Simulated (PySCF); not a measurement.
**CHF3 (fluoroform): density, localisation and related maps**

The calculation's input:

```
{"job": {"kind": "sp", "xc": "PBE0", "basis": "ma-def2-TZVP", "d3": "d3bj", "grid": 2}, "charge": 0, "multiplicity": 1}
F      1.029036    -0.630722    -0.525990
C      0.009292     0.000824     0.049911
F     -1.120381    -0.612308    -0.296582
F     -0.027522     1.249594    -0.407889
H      0.126679    -0.001938     1.145613
```

Launched as:

```sh
OMP_NUM_THREADS=1 python redox_run.py task.json out
```

Geometry: PBE0-D3(BJ)/ma-def2-SVP.

Level of theory: PySCF, DFT single point, gas phase, functional PBE0.

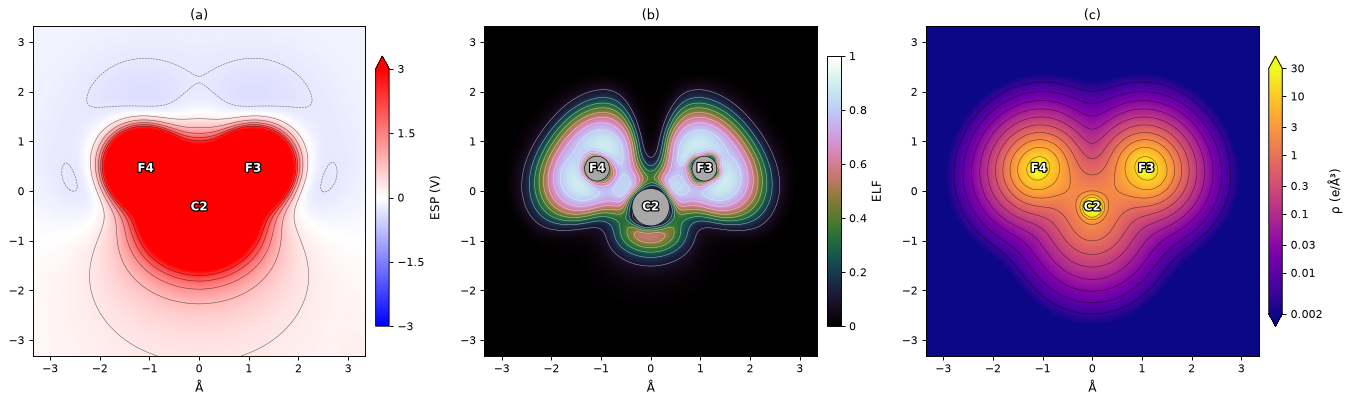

Figure 1. (a) electrostatic potential; (b) ELF; (c) total electron density on the plane of atoms F3, C2 and F4. Grey discs cover the atomic cores in the ELF map.

### What does the map show?

The section cuts through C and F sites.
C–F (1.33 Å): ρ at the midpoint is about 2.4 e/Å³; the ELF peaks at about 0.85 between the atoms; a shared but strongly polarised pair.
The ELF also peaks beside F4 and F3, away from the bonds: lone-pair regions.
In this plane, outside the dense part of the molecule, the potential is most negative (−0.4 V) near F3 and F4.

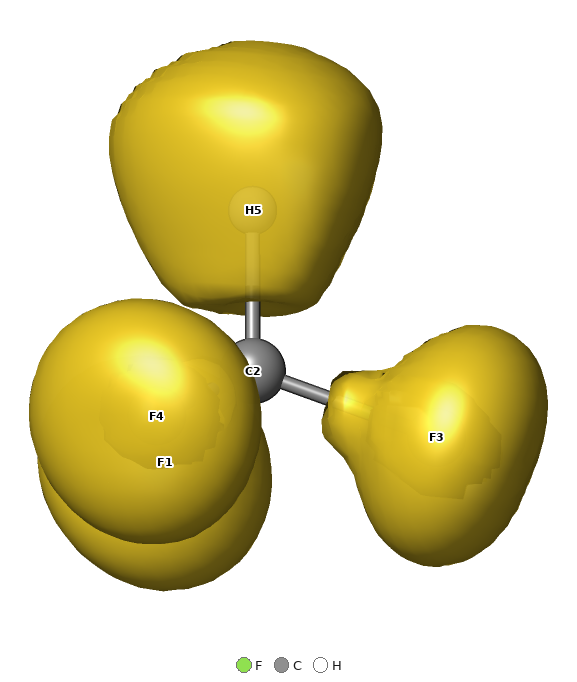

Figure 2. Isosurface of the electron localisation function at 0.75 (yellow), seen from one side. Core shells and regions of very low density are left out.

### What do the ELF domains correspond to?

The ELF exceeds this value in one region around a hydrogen nucleus and three regions on F in which the atom's valence shell and bonds are merged.


 C–H (1.10 Å): the ELF is about 1 at the midpoint: an ordinary covalent bond to hydrogen.

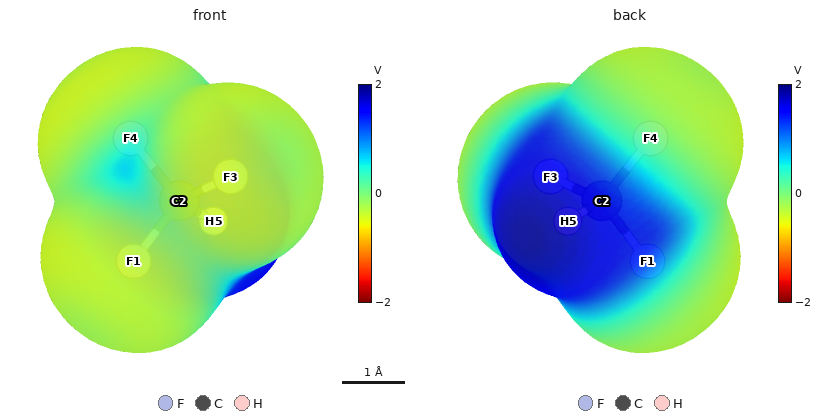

Figure 3. The electrostatic potential painted on the density surface at 0.002 e/bohr³, seen from the front and from behind; the colour scale runs from red (negative) to blue (positive).

### Where is the surface potential most negative and most positive?

The most negative region (about −0.4 V) lies over F1, F3 and F4, the most positive (about +1.8 V) over H5.

### What dipole moment does the calculation give?

Its dipole moment is 1.58 D.

Time and hardware: the PySCF run behind this (5 atoms in its input) took 3.3 s (wall time) on one thread of Arm Neoverse V1, with a peak memory of 0.51 GiB. The host was shared with other jobs.
